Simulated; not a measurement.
**Single-point calculation of Ca₈Ti₉O₂₄ (part 1 of 2)**

The run: single-point calculation of Ca₈Ti₉O₂₄ (defect cell, 41 atoms in the cell). Method and program: DFT, HSE06, PAW, plane waves (unnamed code).

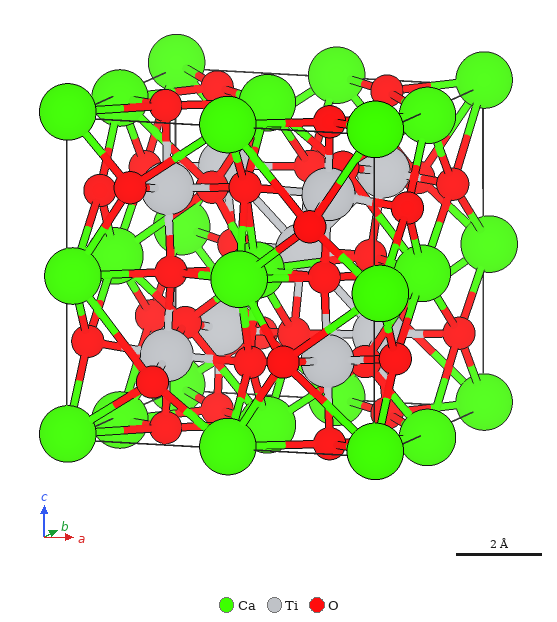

The input geometry (ball-and-stick view of the cell of the calculation, seen slightly off an axis).

### The input
```yaml
crystal:
  lattice:
    - [7.682614, 0.000000, 0.000000]
    - [0.000000, 7.682614, 0.000000]
    - [0.000000, 0.000000, 7.682614]
  atoms:
    - { symbol: Ca, position: [0.006369, 0.992064, 0.018714] }
    - { symbol: Ca, position: [0.019998, 0.000317, 0.508511] }
    - { symbol: Ca, position: [0.993349, 0.508267, 0.982083] }
    - { symbol: Ca, position: [0.979703, 0.499954, 0.492366] }
    - { symbol: Ca, position: [0.521462, 0.007639, 0.004853] }
    - { symbol: Ca, position: [0.533612, 0.076918, 0.514574] }
    - { symbol: Ca, position: [0.478275, 0.492642, 0.995919] }
    - { symbol: Ca, position: [0.465933, 0.423645, 0.486087] }
    - { symbol: Ti, position: [0.242663, 0.234247, 0.239088] }
    - { symbol: Ti, position: [0.241142, 0.246195, 0.755422] }
    - { symbol: Ti, position: [0.239583, 0.737077, 0.243978] }
    - { symbol: Ti, position: [0.251044, 0.746944, 0.749347] }
    - { symbol: Ti, position: [0.758518, 0.254161, 0.245361] }
    - { symbol: Ti, position: [0.757001, 0.266106, 0.761700] }
    - { symbol: Ti, position: [0.748791, 0.753392, 0.251467] }
    - { symbol: Ti, position: [0.760225, 0.763306, 0.756852] }
    - { symbol: Ti, position: [0.500021, 0.750264, 0.500495] }
    - { symbol: O, position: [0.216860, 0.296866, 0.003031] }
    - { symbol: O, position: [0.266084, 0.206971, 0.502627] }
    - { symbol: O, position: [0.239860, 0.705033, 0.999552] }
    - { symbol: O, position: [0.256807, 0.810279, 0.495461] }
    - { symbol: O, position: [0.782938, 0.203569, 0.997792] }
    - { symbol: O, position: [0.733545, 0.293488, 0.498199] }
    - { symbol: O, position: [0.759936, 0.795360, 0.001354] }
    - { symbol: O, position: [0.743262, 0.690308, 0.505344] }
    - { symbol: O, position: [0.999596, 0.195159, 0.274687] }
    - { symbol: O, position: [0.000107, 0.305111, 0.726190] }
    - { symbol: O, position: [0.997114, 0.786624, 0.263212] }
    - { symbol: O, position: [0.002749, 0.713767, 0.737648] }
    - { symbol: O, position: [0.498583, 0.276120, 0.224457] }
    - { symbol: O, position: [0.501140, 0.224246, 0.776374] }
    - { symbol: O, position: [0.495186, 0.688122, 0.250180] }
    - { symbol: O, position: [0.504597, 0.812034, 0.750918] }
    - { symbol: O, position: [0.280193, 0.996661, 0.193722] }
    - { symbol: O, position: [0.204350, 0.005850, 0.791877] }
    - { symbol: O, position: [0.210780, 0.495129, 0.298513] }
    - { symbol: O, position: [0.295165, 0.502155, 0.722221] }
    - { symbol: O, position: [0.704503, 0.998206, 0.278603] }
    - { symbol: O, position: [0.788859, 0.005253, 0.702332] }
    - { symbol: O, position: [0.795451, 0.494542, 0.208999] }
    - { symbol: O, position: [0.719605, 0.503713, 0.807064] }
  symmetry: { detect: false }
kpoints:
  mp_grid: { grid: [1, 1, 1], shift: [0.25, 0.25, 0.25] }
hamiltonian:
  xc: hse06
scf:
  occupations: { method: fermi_dirac, width: 0.01 }
output:
  forces: true
  eigenvalues: true
  populations: true
  eigenstates: { kpoints: [[0.25, 0.25, 0.25]], e_range: [-6.0, 6.0], localisation: true }
```

Launched with:
```bash
dft run in.yaml --threads 8 --pin off --max-ram 13300MiB --runs-dir r --events-out ev --progress --plain
```

### Output
```
Pseudopotentials: kind: paw
Functional definition: HSE06
  parameter a = 0.25
  parameter omega = 0.11/bohr
  exchange = pbe_x - a*pbe_x_sr(omega) + a*exact_x_sr(omega)
  correlation = pbe_c
Crystal: 41 atoms, lattice volume = 453.448 Å³
Basis set: ecut = 420 eV, 8829 PW (Γ), exchange–correlation on 108×108×108 points (8 copies of the dense FFT grid, shifted against one another)
Bands: 207, of which v1, the nominal top of the filled ones, is band 166 counted from 1 (165 counted from 0)
Symmetry: 1 space group operations
k-points: 1
Non-local potential: Ca, projectors of the file, l = 0: 3, l = 1: 2, l = 2: 2
Non-local potential: Ti, projectors of the file, l = 0: 3, l = 1: 2, l = 2: 3, l = 3: 1
Non-local potential: O, projectors of the file, l = 0: 2, l = 1: 2, l = 2: 1
PAW form: soft (Blöchl's): semilocal exchange-correlation on the pseudo side does not see the compensation charge
PAW frozen core: Ca, regenerated for the run's functional, and the local potential with it (the file was generated under x = pbe(κ = 0.804, μ = 0.2195149727645171), c = pbe(β = 0.06672455060314922))
PAW frozen core: Ti, regenerated for the run's functional, and the local potential with it (the file was generated under x = pbe(κ = 0.804, μ = 0.2195149727645171), c = pbe(β = 0.06672455060314922))
PAW frozen core: O, regenerated for the run's functional, and the local potential with it (the file was generated under x = pbe(κ = 0.804, μ = 0.2195149727645171), c = pbe(β = 0.06672455060314922))
PAW one-centre angular grid: Ca, 110 points (default); XC on 64 Gauss nodes
PAW one-centre angular grid: Ti, 590 points (default); XC on 64 Gauss nodes
PAW one-centre angular grid: O, 110 points (default); XC on 96 Gauss nodes
Initial density: superposition of atomic densities (neutral atoms: chi_scale 0, normalization atom), corrected by the library's trained network
Initial wavefunctions: pseudopotential atomic-orbital guess
Functional: x = pbe(κ = 0.804, μ = 0.2195149727645171), c = pbe(β = 0.06672455060314922), warm-up for x = pbe(κ = 0.804, μ = 0.2195149727645171) + 0.25 (exact − pbe) at short range (hse, ω = 0.20786987370883472 Å⁻¹), c = pbe(β = 0.06672455060314922); HSE06 as pw.x's `hse` composes it (authors' and Libxc's form: `xc: wpbeh`)
SCF iter   1: F=—  HF=-50712.694874 eV  |F-HF|=—  |Δ(HF+E_count)|=         —  Δρ=1.71e-2  dr2=3.44e0  ethr=1.77e-3  ⟨swp⟩=20.0  Hψ=1004  notcnv=1
preconditioner: auto → none  [insulator: Δε(μ)=0.713 eV  Ē_g=13.015 eV  σ=0.010 eV  W_gap=1.00  n_scr=146 (ndim 8)  ℏωp=27.2 eV  f_vac=0.002  D(μ)=0.00/eV (n_scr^D=0)]
iter 2 solved again at ethr=8.48e-5 eV; its pass at ethr=1.04e-3 eV (dr2=2.82e-1 eV) is discarded
SCF iter   2: F=—  HF=-50712.382407 eV  |F-HF|=—  |Δ(HF+E_count)|=   3.12e-1  Δρ=7.03e-3  dr2=2.89e-1  ethr=8.48e-5  ⟨swp⟩=8.0  Hψ=944  notcnv=0
SCF iter   3: F=—  HF=-50712.363067 eV  |F-HF|=—  |Δ(HF+E_count)|=   1.93e-2  Δρ=5.48e-3  dr2=3.78e-1  ethr=8.48e-5  ⟨swp⟩=8.0  Hψ=503  notcnv=0  defer=4
SCF iter   4: F=—  HF=-50712.338964 eV  |F-HF|=—  |Δ(HF+E_count)|=   2.41e-2  Δρ=1.42e-3  dr2=7.74e-3  ethr=8.48e-5  ⟨swp⟩=5.0  Hψ=436  notcnv=0  defer=6
SCF iter   5: F=—  HF=-50712.339000 eV  |F-HF|=—  |Δ(HF+E_count)|=   3.53e-5  Δρ=6.57e-4  dr2=2.46e-3  ethr=2.33e-6  ⟨swp⟩=7.0  Hψ=551  notcnv=0  defer=6
SCF iter   6: F=—  HF=-50712.338905 eV  |F-HF|=—  |Δ(HF+E_count)|=   9.45e-5  Δρ=1.38e-4  dr2=1.07e-4  ethr=7.41e-7  ⟨swp⟩=6.0  Hψ=423  notcnv=0  defer=6
SCF iter   7: F=—  HF=-50712.338913 eV  |F-HF|=—  |Δ(HF+E_count)|=   8.00e-6  Δρ=5.69e-5  dr2=3.74e-5  ethr=3.22e-8  ⟨swp⟩=7.0  Hψ=467  notcnv=0
SCF iter   8: F=-50712.338910 eV  HF=-50712.338911 eV  |F-HF|=1.07e-6  |Δ(HF+E_count)|=   1.99e-6  Δρ=1.33e-5  dr2=1.28e-6  ethr=1.13e-8  ⟨swp⟩=3.0  Hψ=375  notcnv=0
SCF 1 stopped early in 8 iterations: F = -50712.338910 eV  dr2 = 1.28e-6
  greatest PAW one-centre occupation: 0.999 electrons in one spin orbital (limit 2), on the Ti atom at site 13 (counted from 0), in its partial waves of l = 0
Initial density: handed on by an earlier stage of this run
Initial wavefunctions: those handed on with the density
Functional: x = pbe(κ = 0.804, μ = 0.2195149727645171) + 0.25 (exact − pbe) at short range (hse, ω = 0.20786987370883472 Å⁻¹), c = pbe(β = 0.06672455060314922); HSE06 as pw.x's `hse` composes it (authors' and Libxc's form: `xc: wpbeh`)
Exchange kernel: α = 0.2500, screened, ω = 0.2079 Å⁻¹, Wigner–Seitz truncation, v(0) = 752.4712 eV·Å³, q-mesh 1×1×1, nearest image of the exchange supercell L = 7.68 Å, pair-density grid 40×40×40, without the augmentation charges, whose exchange is taken in its separable form (sized by the pseudopotential files, 54×54×54 at the most)
Frozen-core exchange: fock
SCF iter   1: F=—  HF=-50711.990046 eV  |F-HF|=—  |Δ(HF+E_count)|=         —  Δρ=2.88e-2  dr2=5.90e0  ethr=3.87e-9  ⟨swp⟩=19.0  Hψ=1560  notcnv=0
preconditioner: auto → none  [insulator: Δε(μ)=1.098 eV  Ē_g=15.997 eV  σ=0.010 eV  W_gap=1.00  n_scr=146 (ndim 8)  ℏωp=27.2 eV  f_vac=0.001  D(μ)=0.00/eV (n_scr^D=0)]
SCF iter   2: F=—  HF=-50713.722904 eV  |F-HF|=—  |Δ(HF+E_count)|=    1.73e0  Δρ=5.59e-2  dr2=3.19e1  ethr=3.87e-9  ⟨swp⟩=13.0  Hψ=1532  notcnv=0  recentre
SCF iter   3: F=—  HF=-50711.165135 eV  |F-HF|=—  |Δ(HF+E_count)|=    2.56e0  Δρ=1.83e-2  dr2=3.64e0  ethr=3.87e-9  ⟨swp⟩=10.0  Hψ=1443  notcnv=0
SCF iter   4: F=—  HF=-50710.686814 eV  |F-HF|=—  |Δ(HF+E_count)|=   4.78e-1  Δρ=8.07e-3  dr2=6.18e-1  ethr=3.87e-9  ⟨swp⟩=9.0  Hψ=1196  notcnv=0
SCF iter   5: F=—  HF=-50710.601941 eV  |F-HF|=—  |Δ(HF+E_count)|=   8.49e-2  Δρ=3.78e-3  dr2=1.27e-1  ethr=3.87e-9  ⟨swp⟩=8.0  Hψ=1102  notcnv=0
SCF iter   6: F=—  HF=-50710.904325 eV  |F-HF|=—  |Δ(HF+E_count)|=   3.02e-1  Δρ=4.27e-3  dr2=1.06e-1  ethr=3.87e-9  ⟨swp⟩=6.0  Hψ=1089  notcnv=0
SCF iter   7: F=—  HF=-50710.884271 eV  |F-HF|=—  |Δ(HF+E_count)|=   2.01e-2  Δρ=1.30e-3  dr2=9.19e-3  ethr=3.87e-9  ⟨swp⟩=6.0  Hψ=1046  notcnv=0
SCF iter   8: F=—  HF=-50710.900421 eV  |F-HF|=—  |Δ(HF+E_count)|=   1.62e-2  Δρ=1.34e-3  dr2=1.10e-2  ethr=3.87e-9  ⟨swp⟩=6.0  Hψ=930  notcnv=0
SCF iter   9: F=—  HF=-50710.901003 eV  |F-HF|=—  |Δ(HF+E_count)|=   5.83e-4  Δρ=7.40e-4  dr2=4.64e-3  ethr=3.87e-9  ⟨swp⟩=6.0  Hψ=908  notcnv=0
hybrid outer 1: dexx = +4.094e-1 eV, tail = 5.72e-4 eV
SCF iter   1: F=—  HF=-50710.894916 eV  |F-HF|=—  |Δ(HF+E_count)|=         —  Δρ=1.34e-4  dr2=1.37e-4  ethr=8.61e-7  ⟨swp⟩=8.0  Hψ=509  notcnv=0
preconditioner: auto → none  [insulator: Δε(μ)=0.682 eV  Ē_g=15.445 eV  σ=0.010 eV  W_gap=1.00  n_scr=146 (ndim 8)  ℏωp=27.2 eV  f_vac=0.002  D(μ)=0.00/eV (n_scr^D=0)]
SCF iter   2: F=—  HF=-50710.894962 eV  |F-HF|=—  |Δ(HF+E_count)|=   4.56e-5  Δρ=1.80e-4  dr2=3.56e-4  ethr=3.69e-8  ⟨swp⟩=6.0  Hψ=512  notcnv=0
SCF iter   3: F=—  HF=-50710.894925 eV  |F-HF|=—  |Δ(HF+E_count)|=   3.68e-5  Δρ=7.06e-5  dr2=3.05e-5  ethr=3.69e-8  ⟨swp⟩=5.0  Hψ=459  notcnv=0
SCF iter   4: F=—  HF=-50710.894924 eV  |F-HF|=—  |Δ(HF+E_count)|=   7.70e-7  Δρ=4.43e-5  dr2=1.41e-5  ethr=8.28e-9  ⟨swp⟩=6.0  Hψ=420  notcnv=0
SCF iter   5: F=—  HF=-50710.894922 eV  |F-HF|=—  |Δ(HF+E_count)|=   1.78e-6  Δρ=2.35e-5  dr2=3.21e-6  ethr=3.92e-9  ⟨swp⟩=6.0  Hψ=418  notcnv=0
SCF iter   6: F=—  HF=-50710.894922 eV  |F-HF|=—  |Δ(HF+E_count)|=   4.65e-7  Δρ=1.29e-5  dr2=5.11e-7  ethr=8.95e-10  ⟨swp⟩=7.0  Hψ=431  notcnv=0
SCF iter   7: F=—  HF=-50710.894922 eV  |F-HF|=—  |Δ(HF+E_count)|=   8.39e-8  Δρ=1.14e-5  dr2=1.17e-6  ethr=1.35e-10  ⟨swp⟩=6.0  Hψ=544  notcnv=0  defer=5
SCF iter   8: F=—  HF=-50710.894922 eV  |F-HF|=—  |Δ(HF+E_count)|=   1.33e-7  Δρ=4.42e-6  dr2=8.65e-8  ethr=1.35e-10  ⟨swp⟩=6.0  Hψ=432  notcnv=0  defer=5
SCF iter   9: F=—  HF=-50710.894922 eV  |F-HF|=—  |Δ(HF+E_count)|=   1.37e-8  Δρ=2.17e-6  dr2=1.46e-8  ethr=2.40e-11  ⟨swp⟩=7.0  Hψ=449  notcnv=0  defer=5
SCF iter  10: F=-50710.894922 eV  HF=-50710.894922 eV  |F-HF|=3.96e-9  |Δ(HF+E_count)|=   1.11e-9  Δρ=1.01e-6  dr2=5.34e-9  ethr=5.80e-12 (applied; sched 3.99e-12)  ⟨swp⟩=7.0  Hψ=504  notcnv=0  defer=5
SCF 3 converged in 10 iterations: F = -50710.894922 eV  dr2 = 5.34e-9
  Residual-converged pass: ⟨swp⟩=2.0  Hψ=373  notcnv=0  max |occ|·‖R‖ = 1.2e-6 eV (tolerance 2.0e-6 eV)  dr2=5.38e-9  dr2_onsite=5.26e-10  max |Δocc| = 4.1e-23
  greatest PAW one-centre occupation: 1.000 electrons in one spin orbital (limit 2), on the Ti atom at site 16 (counted from 0), in its partial waves of l = 1
hybrid outer 2: dexx = +4.159e-5 eV, tail = 1.17e-7 eV, Δε = 1.44e-2 eV (about 2.59e-4 eV left of the loop's levels), ΔF = 1.67e-2 eV/Å (tail 1.17e-3)
SCF iter   1: F=—  HF=-50710.894921 eV  |F-HF|=—  |Δ(HF+E_count)|=         —  Δρ=2.73e-6  dr2=4.25e-8  ethr=1.77e-10  ⟨swp⟩=13.0  Hψ=582  notcnv=0
preconditioner: auto → none  [insulator: Δε(μ)=0.684 eV  Ē_g=15.445 eV  σ=0.010 eV  W_gap=1.00  n_scr=146 (ndim 8)  ℏωp=27.2 eV  f_vac=0.002  D(μ)=0.00/eV (n_scr^D=0)]
SCF iter   2: F=—  HF=-50710.894921 eV  |F-HF|=—  |Δ(HF+E_count)|=   1.33e-8  Δρ=3.04e-6  dr2=8.42e-8  ethr=1.10e-11  ⟨swp⟩=9.0  Hψ=543  notcnv=0
SCF iter   3: F=—  HF=-50710.894921 eV  |F-HF|=—  |Δ(HF+E_count)|=   6.65e-9  Δρ=1.68e-6  dr2=1.75e-8  ethr=1.10e-11  ⟨swp⟩=6.0  Hψ=460  notcnv=0  defer=5
SCF iter   4: F=-50710.894921 eV  HF=-50710.894921 eV  |F-HF|=5.60e-9  |Δ(HF+E_count)|=  8.51e-10  Δρ=1.01e-6  dr2=6.57e-9  ethr=4.88e-12 (applied; sched 4.71e-12)  ⟨swp⟩=6.0  Hψ=424  notcnv=0  defer=5
SCF 4 converged in 4 iterations: F = -50710.894921 eV  dr2 = 6.57e-9
  Residual-converged pass: ⟨swp⟩=2.0  Hψ=373  notcnv=0  max |occ|·‖R‖ = 1.6e-6 eV (tolerance 2.0e-6 eV)  dr2=6.86e-9  dr2_onsite=5.67e-10  max |Δocc| = 8.6e-25
```

Run time: the HSE06 single point behind this (41 atoms in its input) needed 80 s (wall time) on 8 threads of Intel Xeon 6975P-C. The host was shared with other jobs. The unnamed code was a development build.
